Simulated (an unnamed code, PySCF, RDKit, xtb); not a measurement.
# CH2NNa: from the formula to a structure

Only the formula CH2NNa is given. Aim: find the structure of lowest free energy at 298.15 K, then its properties.

The funnel: GFN2-xTB relaxations, single points with a density functional, relaxations at B3LYP-D3(BJ)/def2-SVP, harmonic vibrations, and a last energy at a higher level. All values are calculated.

7 further runs of the same task are left out: 7 set aside as unsound or not needed.

### Step 1. Possible bonding patterns

A program enumerates the bonding patterns with one Lewis structure each (two rings at most, one unusual centre or charged pair), with their diastereomers. O–O, O–halogen and N–halogen bonds and N–N–N chains are not drawn. That gives 6 candidates.

| label | SMILES | spin |
| --- | --- | --- |
| c030 | N=[CH][Na] | singlet |
| c227 | [CH]1=[NH+][Na-]1 | singlet |
| c549 | [CH-]=[NH+][Na] | singlet |
| c628 | C#[N+][NaH-] | singlet |
| c671 | C=[N][Na] | singlet |
| c766 | [NH2+]=[C-][Na] | singlet |

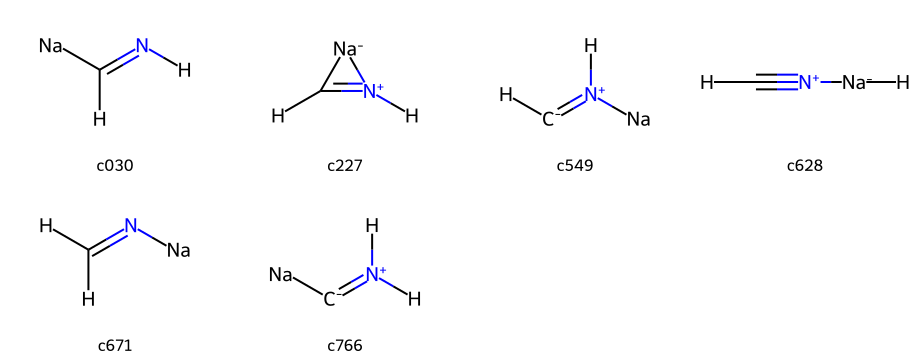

Structural formulas of the candidates.

Candidates are built by distance geometry, with a force field where one applies, in up to four conformers (letters a to d). 10 starts with atoms placed at random are added, to find patterns that the rules miss.

### Step 2. Search with GFN2-xTB

All 16 starts are relaxed the same way. One of them, c817 (atoms placed at random), in full:

The input, start.xyz:

```xyz
5
c817
C      1.045260    -1.039400    -0.957110
N     -0.650240    -0.030940     0.741400
Na     0.958410     1.084790    -0.308440
H     -0.666530     1.773840     0.555860
H     -0.089280    -1.167290    -1.632760
```

On the command line:

```
$ xtb start.xyz --gfn 2 --opt
```

Output, shortened:

```text
* xtb version 6.7.1
[...]
          :  # basis functions                  14          :
[...]
          :  # electrons                        12          :
[...]
          :  Hamiltonian                  GFN2-xTB          :
[...]
          :  net charge                          0          :
          :  unpaired electrons                  0          :
[...]
   *** convergence criteria satisfied after 25 iterations ***
[...]
   *** GEOMETRY OPTIMIZATION CONVERGED AFTER 31 ITERATIONS ***
[...]
   *** convergence criteria satisfied after 3 iterations ***
[...]
         ::                     SUMMARY                     ::
         :::::::::::::::::::::::::::::::::::::::::::::::::::::
         :: total energy              -6.200510122209 Eh    ::
         :: gradient norm              0.000198418437 Eh/a0 ::
         :: HOMO-LUMO gap              1.333573375722 eV    ::
         ::.................................................::
         :: SCC energy                -6.275010573076 Eh    ::
         :: -> isotropic ES            0.037349089934 Eh    ::
         :: -> anisotropic ES          0.003345064354 Eh    ::
         :: -> anisotropic XC          0.008443968198 Eh    ::
         :: -> dispersion             -0.001389588660 Eh    ::
         :: repulsion energy           0.074500450867 Eh    ::
         :: add. restraining           0.000000000000 Eh    ::
         :: total charge               0.000000000000 e     ::
         :::::::::::::::::::::::::::::::::::::::::::::::::::::
[...]
         6        2.0000           -0.2661583              -7.2425 (HOMO)
         7                         -0.2171504              -5.9090 (LUMO)
[...]
     #   Z          covCN         q      C6AA      α(0)
     1   6          2.571    -0.159    32.143     9.269
     2   7          1.787    -0.323    29.203     8.004
     3  11          0.755     0.392    90.336    32.006
     4   1          0.860     0.097     1.822     2.114
     5   1          0.922    -0.007     3.188     2.792
[...]
     #   Z sym  total        # sym  WBO       # sym  WBO       # sym  WBO
 ---------------------------------------------------------------------------
     1   6      3.559 --     2      1.959     5      0.940     3      0.662
     2   7      3.112 --     1      1.959     4      0.955     3      0.198
     3  11      0.920 --     1      0.662     2      0.198
     4   1      0.991 --     2      0.955
     5   1      1.000 --     1      0.940
 ---------------------------------------------------------------------------
[...]
molecular dipole:
                 x           y           z       tot (Debye)
 q only:        1.754       1.261      -0.412
   full:        2.041       1.545      -0.427       6.598
molecular quadrupole (traceless):
[...]
          | TOTAL ENERGY               -6.200510122209 Eh   |
          | GRADIENT NORM               0.000198418437 Eh/α |
          | HOMO-LUMO GAP               1.333573375722 eV   |
           -------------------------------------------------
[...]
```

### Step 3. The minima found

14 of the 16 relaxations converged; 7 ended on a minimum already found. 7 distinct structures remain:

| label | start | SMILES after | spin | energy (kcal/mol) | note |
| --- | --- | --- | --- | --- | --- |
| c628a | drawn | [CH][N][NaH] ‡ | singlet | 0.0 |  |
| c671a | drawn and random | C=[N][Na] | singlet | 8.4 |  |
| c069 | random | [NH][C][NaH] ‡ | singlet | 16.1 |  |
| c030a | drawn and random | [CH]1[NH][Na]1 ‡ | singlet | 17.4 | bonds changed |
| c817 | random | N=[CH][Na] | singlet | 26.1 |  |
| c549a | drawn | [CH-]=[NH+][Na] | singlet | 35.2 |  |
| c766a | drawn | [NH2+]=[C-][Na] | singlet | 70.4 |  |

‡ marks the bonded skeleton alone, with all bonds drawn single: no Lewis structure was assigned that passes a check against the bond lengths.

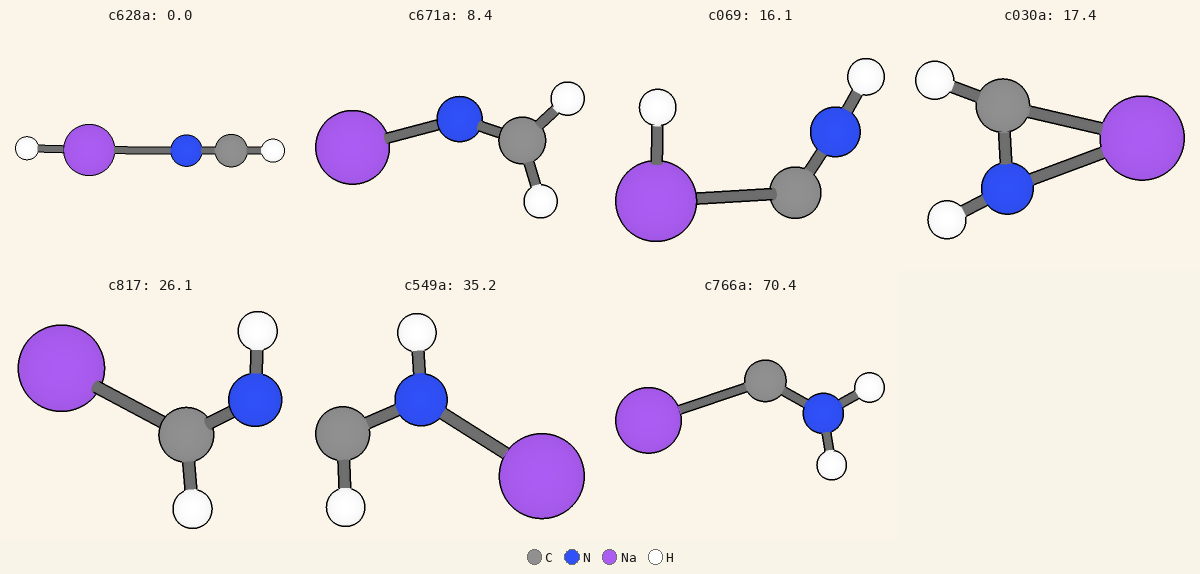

The 7 lowest minima that did not fall apart, with their GFN2-xTB energies in kcal/mol.

### Step 4. Screening with a density functional

A choice of the minima (the low ones first, few conformers of a pattern, up to a cap) and the lowest that fell apart get a single point at r2SCAN-D4/def2-SVP on the tight-binding geometry, and one at HF/STO-3G for comparison. The lowest singlets are also tried as triplets at the same geometry (label ending in t). The first, c628a:

The input, input.yaml:

```yaml
crystal:
  periodic: [false, false, false]
  atoms:
    - {symbol: C, position_ang: [-1.106731, -1.334284, 1.590957]}
    - {symbol: N, position_ang: [-0.250231, -0.642272, 1.867840]}
    - {symbol: Na, position_ang: [1.614381, 0.847305, 2.489896]}
    - {symbol: H, position_ang: [-1.904648, -1.977699, 1.333497]}
    - {symbol: H, position_ang: [2.785840, 1.811320, 2.914022]}
basis:
  gaussian:
    orbitals: def2-SVP
hamiltonian:
  xc: r2scan
  dispersion: d4
scf:
  lower_state_search: off
output:
  orbitals: {seedname: orbitals}
```

On the command line:

```
$ dft run input.yaml --threads 1 --pin off --max-ram 2610MiB --events-out events.jsonl --progress --plain --runs-dir runs
```

Output, shortened:

```text
Warning: RAYON_NUM_THREADS=1 ignored (pool sized by the plan → 1); use --threads N
Functional definition: r2SCAN
  name "r2SCAN"
[...]
621 factors; their error is unknown
[...]
mean field -6967.42062106 eV, -256.0479851366 hartree, gradient 4.7e-6 eV, S^2 0.000000; 0 other end points of the search recorded, 0 dependent functions left out
reference -6967.42063823 eV, -256.0479857675 hartree; 13, 13 occupied and 40, 40 virtual orbitals, 621 factors
Total energy: -6967.43329929 eV, -256.0484510529 hartree
Checks for a lower state left out: stability, starts, cluster_reference, orbital_swaps, neighbouring_geometries, increment
```

Wall time 1.1 s (1 thread of Arm Neoverse V2, shared host).

Relative energies in kcal/mol, each column from its lowest structure that stays in one piece:

| label | SMILES | spin | GFN2-xTB | HF/STO-3G | r2SCAN-D4/def2-SVP |
| --- | --- | --- | --- | --- | --- |
| c671a | C=[N][Na] | singlet | 8.4 | 0.0 | 0.0 |
| c030a | [CH]1[NH][Na]1 ‡ | singlet | 17.4 | 13.1 | 5.0 |
| c628a | [CH][N][NaH] ‡ | singlet | 0.0 | 51.2 | 25.2 |
| c671at | C=[N][Na] | triplet | – | – | 33.9 |
| c069 | [NH][C][NaH] ‡ | singlet | 16.1 | 75.7 | 42.2 |
| c030at | [CH]1[NH][Na]1 ‡ | triplet | – | – | 55.1 |
| c628at | [CH][N][NaH] ‡ | triplet | – | – | 106.5 |

‡ marks the bonded skeleton alone, with all bonds drawn single: no Lewis structure was assigned that passes a check against the bond lengths.

### Step 5. Relaxing the best candidates

3 candidates are relaxed at B3LYP-D3(BJ)/def2-SVP (chosen among the lowest in one piece). The first, c671a:

The input, input.yaml:

```yaml
crystal:
  periodic: [false, false, false]
  atoms:
    - symbol: C
      position_ang: [-0.178070, 0.020574, 2.392917]
    - symbol: N
      position_ang: [0.759686, -0.686184, 2.023866]
    - symbol: Na
      position_ang: [2.001153, -1.294085, 0.512137]
    - symbol: H
      position_ang: [-0.753593, 0.734759, 1.759989]
    - symbol: H
      position_ang: [-0.540141, -0.001150, 3.438380]
basis:
  gaussian: {orbitals: def2-SVP}
hamiltonian: {xc: {name: B3LYP}, dispersion: d3bj}
relax: {f_tol: 0.003}
scf: {lower_state_search: "off"}
```

On the command line:

```
$ dft run input.yaml --threads 1 --pin off --max-ram 2610MiB --events-out events.jsonl --progress --plain --runs-dir runs
```

Output, shortened:

```text
Warning: RAYON_NUM_THREADS=1 ignored (pool sized by the plan → 1); use --threads N
[...]
Functional definition: B3LYP
  name "B3LYP"
[...]
578 factors; integrals over basis functions are off by at most 2.3e-4 eV
[...]
mean field -6971.34239612 eV, -256.1921077116 hartree, gradient 8.8e-6 eV, S^2 0.000000; 0 other end points of the search recorded, 0 dependent functions left out
[...]
reference -6971.34262102 eV, -256.1921159768 hartree; 13, 13 occupied and 40, 40 virtual orbitals, 578 factors
relax step   1: F+E_penalty+E_count = -6971.46002679 eV  Δ(F+E_penalty+E_count) = +0.000e0 eV  max|allowed force component| = 1.120e0 eV/Å  Δτ_max = 0.0000 Å  (14 SCF iters, accepted)
[...]
relax step   3: F+E_penalty+E_count = -6971.50780523 eV  Δ(F+E_penalty+E_count) = -3.552e-3 eV  max|allowed force component| = 9.785e-2 eV/Å  Δτ_max = 0.0229 Å  (21 SCF iters, accepted)
[...]
relax step   8: F+E_penalty+E_count = -6971.50899779 eV  Δ(F+E_penalty+E_count) = -9.049e-5 eV  max|allowed force component| = 4.325e-3 eV/Å  Δτ_max = 0.0109 Å  (21 SCF iters, accepted)
[...]
relax step   9: F+E_penalty+E_count = -6971.50900491 eV  Δ(F+E_penalty+E_count) = -7.112e-6 eV  max|allowed force component| = 4.577e-4 eV/Å  Δτ_max = 0.0038 Å  (14 SCF iters, accepted)
Total energy: -6971.50922905 eV, -256.1982387089 hartree
Atom 0 at    -0.192982     0.032317     2.396152 Å, force    -0.000458     0.000393     0.000060 eV/Å
Atom 1 at     0.751410    -0.657923     1.953691 Å, force     0.000118    -0.000010    -0.000181 eV/Å
Atom 2 at     2.080303    -1.360309     0.505410 Å, force     0.000158    -0.000191     0.000100 eV/Å
Atom 3 at    -0.807845     0.768556     1.802877 Å, force    -0.000173     0.000253    -0.000319 eV/Å
Atom 4 at    -0.541851    -0.008727     3.469159 Å, force     0.000355    -0.000445     0.000340 eV/Å
Dipole moment:     0.897760    -0.508959    -0.872553 e Å
Checks for a lower state left out: stability, starts, cluster_reference, orbital_swaps, neighbouring_geometries, increment
```

Wall time 9 s (1 thread of Arm Neoverse V2, shared host).

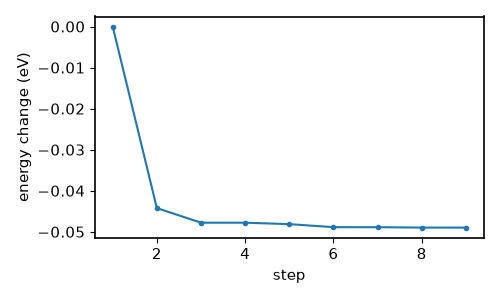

Energy along the run, all evaluated steps.

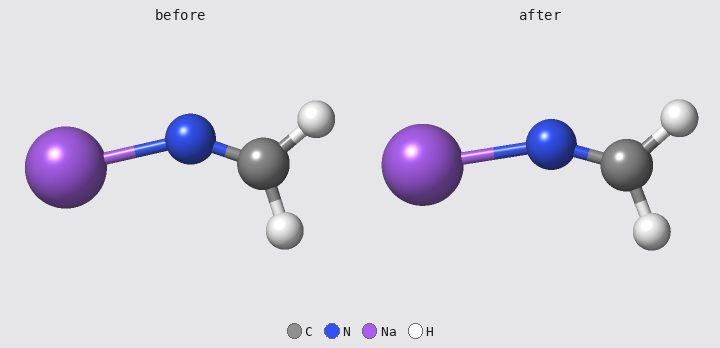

Before and after, at one scale.

After the run. Bond lengths: C1–N2 1.251 Å, N2–Na3 2.087 Å, C1–H4 1.128 Å, C1–H5 1.129 Å. Angles: C1–N2–Na3 155.8°, N2–C1–H4 125.9°, N2–C1–H5 123.3°, H4–C1–H5 110.8°.

### Step 6. Ranking at B3LYP-D3(BJ)/def2-SVP

| label | spin | r2SCAN-D4/def2-SVP (kcal/mol) | B3LYP-D3(BJ)/def2-SVP, relaxed (kcal/mol) | time |
| --- | --- | --- | --- | --- |
| c671a | singlet | 0.0 | 0.0 | 9 s |
| c030a | singlet | 5.0 | 6.9 | 6.9 s |
| c628a | singlet | 25.2 | 12.0 | 7.8 s |

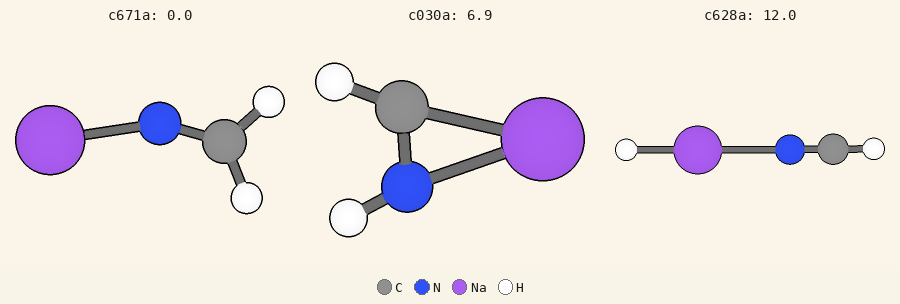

The relaxed structures, with energies at B3LYP-D3(BJ)/def2-SVP in kcal/mol.

### Step 7. Harmonic analysis of the finalists

The lowest few in one piece go on as finalists. Harmonic vibrations at B3LYP-D3(BJ)/def2-SVP test each finalist and give the zero-point energy and the thermal terms. The first, c671a:

The input, input.yaml:

```yaml
crystal:
  periodic: [false, false, false]
  atoms:
    - {symbol: C, position_ang: [-0.192982, 0.032317, 2.396152]}
    - {symbol: "N", position_ang: [0.751410, -0.657923, 1.953691]}
    - {symbol: Na, position_ang: [2.080303, -1.360309, 0.505410]}
    - {symbol: H, position_ang: [-0.807845, 0.768556, 1.802877]}
    - {symbol: H, position_ang: [-0.541851, -0.008727, 3.469159]}
basis:
  gaussian:
    orbitals: def2-SVP
phonons: {}
scf:
  lower_state_search: "off"
hamiltonian:
  xc: {name: B3LYP}
  dispersion: d3bj
```

On the command line:

```
$ dft run input.yaml --threads 1 --pin off --max-ram 2610MiB --events-out events.jsonl --progress --plain --runs-dir runs
```

Output, shortened:

```text
Warning: RAYON_NUM_THREADS=1 ignored (pool sized by the plan → 1); use --threads N
[... 2 set-up lines as earlier in the session ...]
[...]
578 factors; integrals over basis functions are off by at most 2.6e-4 eV
[...]
mean field -6971.39356064 eV, -256.1939879732 hartree, gradient 5.9e-6 eV, S^2 0.000000; 0 other end points of the search recorded, 0 dependent functions left out
[...]
reference -6971.39378480 eV, -256.1939962110 hartree; 13, 13 occupied and 40, 40 virtual orbitals, 578 factors
[...]
578 factors; integrals over basis functions are off by at most 2.6e-4 eV
mean field -6971.39337334 eV, -256.1939810902 hartree, gradient 2.5e-6 eV, S^2 0.000000; 0 other end points of the search recorded, 0 dependent functions left out
[...]
reference -6971.39359774 eV, -256.1939893365 hartree; 13, 13 occupied and 40, 40 virtual orbitals, 578 factors
[...]
578 factors; integrals over basis functions are off by at most 2.6e-4 eV
[...]
mean field -6971.39347566 eV, -256.1939848502 hartree, gradient 1.3e-6 eV, S^2 0.000000; 0 other end points of the search recorded, 0 dependent functions left out
[...]
reference -6971.39369976 eV, -256.1939930860 hartree; 13, 13 occupied and 40, 40 virtual orbitals, 578 factors
Total energy: -6971.50922883 eV, -256.1982387009 hartree
Atom 0 at    -0.192982     0.032317     2.396152 Å, force    -0.000439     0.000368     0.000065 eV/Å
Atom 1 at     0.751410    -0.657923     1.953691 Å, force     0.000104     0.000004    -0.000176 eV/Å
Atom 2 at     2.080303    -1.360309     0.505410 Å, force     0.000160    -0.000192     0.000097 eV/Å
Atom 3 at    -0.807845     0.768556     1.802877 Å, force    -0.000179     0.000263    -0.000328 eV/Å
Atom 4 at    -0.541851    -0.008727     3.469159 Å, force     0.000355    -0.000443     0.000341 eV/Å
Dipole moment:     0.897760    -0.508959    -0.872553 e Å
Vibrations: 89.80 184.01 420.92 1063.24 1166.59 1504.22 1773.85 2732.73 2758.89 cm⁻¹, zero-point energy 0.724952 eV
Checks for a lower state left out: stability, starts, cluster_reference, orbital_swaps, neighbouring_geometries, increment
```

It took 23 s on 1 thread of Arm Neoverse V2, shared host.

### Step 8. Thermal terms of the finalists

At 298.15 K and 1 atm, ideal gas, rigid rotor and harmonic oscillator:

| label | SMILES | spin | point group | lowest mode (cm⁻¹) | zero-point (kcal/mol) | G − E (kcal/mol) |
| --- | --- | --- | --- | --- | --- | --- |
| c671a | C=[N][Na] | singlet | Cs | 90 | 16.7 | 0.3 |
| c030a | [CH]1[NH][Na]1 ‡ | singlet | Cs | 306 | 17.7 | 1.8 |
| c628a | [CH][N][NaH] ‡ | singlet | C∞v | 69 | 12.9 | -3.9 |

‡ marks the bonded skeleton alone, with all bonds drawn single: no Lewis structure was assigned that passes a check against the bond lengths.

### Step 9. Energies at the top level

Single points at CCSD(T)/def2-TZVPP on the refined geometries decide the order.

c671a, CCSD(T)/def2-TZVPP:

The input, input.yaml:

```yaml
crystal:
  periodic: [false, false, false]
  atoms:
    - symbol: C
      position_ang: [-0.192982, 0.032317, 2.396152]
    - symbol: N
      position_ang: [0.751410, -0.657923, 1.953691]
    - symbol: Na
      position_ang: [2.080303, -1.360309, 0.505410]
    - symbol: H
      position_ang: [-0.807845, 0.768556, 1.802877]
    - symbol: H
      position_ang: [-0.541851, -0.008727, 3.469159]
basis:
  gaussian: {orbitals: def2-TZVPP}
correlation: {method: ccsd_t, frozen_orbitals: {Na: 1, H: 0, "N": 1, C: 1}}
```

On the command line:

```
$ dft run input.yaml --threads 1 --pin off --max-ram 2610MiB --events-out events.jsonl --progress --plain --runs-dir runs
```

Output, shortened:

```text
Warning: RAYON_NUM_THREADS=1 ignored (pool sized by the plan → 1); use --threads N
Functional definition: HF
  name "HF"
[...]
826 factors; integrals over basis functions are off by at most 1.0e-3 eV
[...]
mean field -6947.70539471 eV, -255.3234639317 hartree, gradient 3.5e-6 eV, S^2 0.000000; 0 other end points of the search recorded, 0 dependent functions left out
3 core orbitals not correlated: weight in the atoms' cores, before any rotation towards them, 1.000 or more for the frozen orbitals, at most 0.000 for the correlated occupied ones
reference -6947.70539471 eV, -255.3234639317 hartree; 10, 10 occupied and 109, 109 virtual orbitals, 826 factors
second order -14.73932832 eV of doubles, -0.00000000 eV of singles
cycle   1  -14.75307606 eV  change   -1.4e-2 eV  update   8.9e-2
[...]
cycle  13  -15.18155022 eV  change    4.9e-6 eV  update   1.8e-5
perturbative correction -0.56556454 eV, -0.0207841133 hartree
Total energy: -6963.45250947 eV, -255.9021597254 hartree
```

It took 15 s on 1 thread of Arm Neoverse V2, shared host; peak memory 0.6 GiB.

### Step 10. c030a at CCSD(T)/def2-TZVPP

The input, input.yaml:

```yaml
crystal:
  periodic: [false, false, false]
  atoms:
    - {symbol: C, position_ang: [0.769014, -0.442363, 2.401025]}
    - {symbol: N, position_ang: [-0.305229, -0.047017, 1.776469]}
    - {symbol: Na, position_ang: [1.177981, -0.548013, 0.196042]}
    - {symbol: H, position_ang: [-1.098768, 0.225374, 2.384696]}
    - {symbol: H, position_ang: [0.709191, -0.441564, 3.521241]}
basis:
  gaussian: {orbitals: def2-TZVPP}
correlation: {method: ccsd_t, frozen_orbitals: {Na: 1, H: 0, "N": 1, C: 1}}
```

On the command line:

```
$ dft run input.yaml --threads 1 --pin off --max-ram 2610MiB --events-out events.jsonl --progress --plain --runs-dir runs
```

Output, shortened:

```text
Warning: RAYON_NUM_THREADS=1 ignored (pool sized by the plan → 1); use --threads N
[... 2 set-up lines as earlier in the session ...]
[...]
830 factors; integrals over basis functions are off by at most 1.2e-3 eV
[...]
mean field -6947.49915061 eV, -255.3158846007 hartree, gradient 2.7e-6 eV, S^2 0.000000; 0 other end points of the search recorded, 0 dependent functions left out
3 core orbitals not correlated: weight in the atoms' cores, before any rotation towards them, 1.000 or more for the frozen orbitals, at most 0.000 for the correlated occupied ones
reference -6947.49915061 eV, -255.3158846007 hartree; 10, 10 occupied and 109, 109 virtual orbitals, 830 factors
second order -14.68799386 eV of doubles, -0.00000000 eV of singles
cycle   1  -14.78954955 eV  change   -1.0e-1 eV  update   8.3e-2
[...]
cycle  11  -15.20076487 eV  change   -5.1e-6 eV  update   1.6e-5
perturbative correction -0.56287462 eV, -0.0206852609 hartree
Total energy: -6963.26279010 eV, -255.8951876671 hartree
```

Wall time 6.9 s (1 thread of Arm Neoverse V2, shared host); peak memory 0.48 GiB.

### Step 11. Putting it together

Energies in kcal/mol from c671a; G adds the thermal terms to the CCSD(T)/def2-TZVPP energy. The columns left of the relaxed level are at the tight-binding geometries.

| label | SMILES | spin | GFN2-xTB | HF/STO-3G | r2SCAN-D4/def2-SVP | B3LYP-D3(BJ)/def2-SVP | HF/def2-TZVPP | MP2/def2-TZVPP | CCSD(T)/def2-TZVPP | G | share at equilibrium | T1 |
| --- | --- | --- | --- | --- | --- | --- | --- | --- | --- | --- | --- | --- |
| c671a | C=[N][Na] | singlet | 0.0 | 0.0 | 0.0 | 0.0 | 0.0 | 0.0 | 0.0 | 0.0 | 100.0 % | 0.015 |
| c628a | [CH][N][NaH] ‡ | singlet | -8.4 | 51.2 | 25.2 | 12.0 | 5.6 | 10.2 | 9.6 | 5.4 | < 0.1 % | 0.013 |
| c030a | [CH]1[NH][Na]1 ‡ | singlet | 9.1 | 13.1 | 5.0 | 6.9 | 4.8 | 5.9 | 4.4 | 5.9 | < 0.1 % | 0.014 |

‡ marks the bonded skeleton alone, with all bonds drawn single: no Lewis structure was assigned that passes a check against the bond lengths.

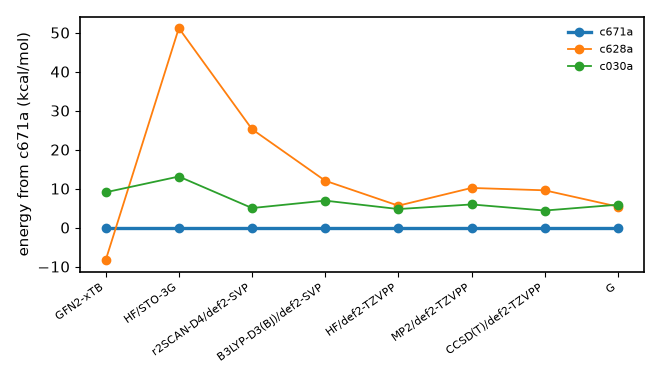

The finalists at each level, measured from c671a.

Lowest found: c671a, `C=[N][Na]`, a singlet of point group Cs. Bond lengths: C1–N2 1.251 Å, N2–Na3 2.087 Å, C1–H4 1.128 Å, C1–H5 1.129 Å. Angles: C1–N2–Na3 155.8°, N2–C1–H4 125.9°, N2–C1–H5 123.3°, H4–C1–H5 110.8°.

```xyz
5

C    -0.1930    0.0323    2.3962
N     0.7514   -0.6579    1.9537
Na    2.0803   -1.3603    0.5054
H    -0.8078    0.7686    1.8029
H    -0.5419   -0.0087    3.4692
```

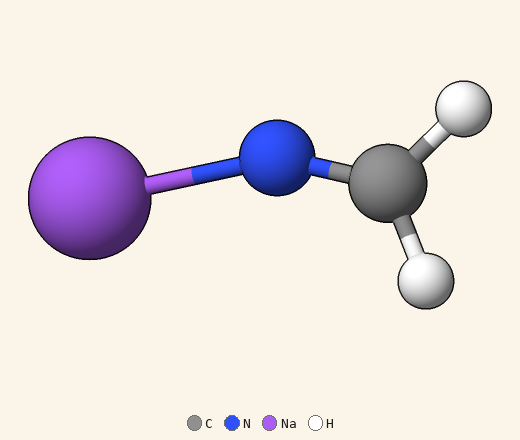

The lowest structure found, seen from a chosen angle (carbon grey, nitrogen blue, sodium purple, hydrogen white).

(Continued in part 2 of 2.)
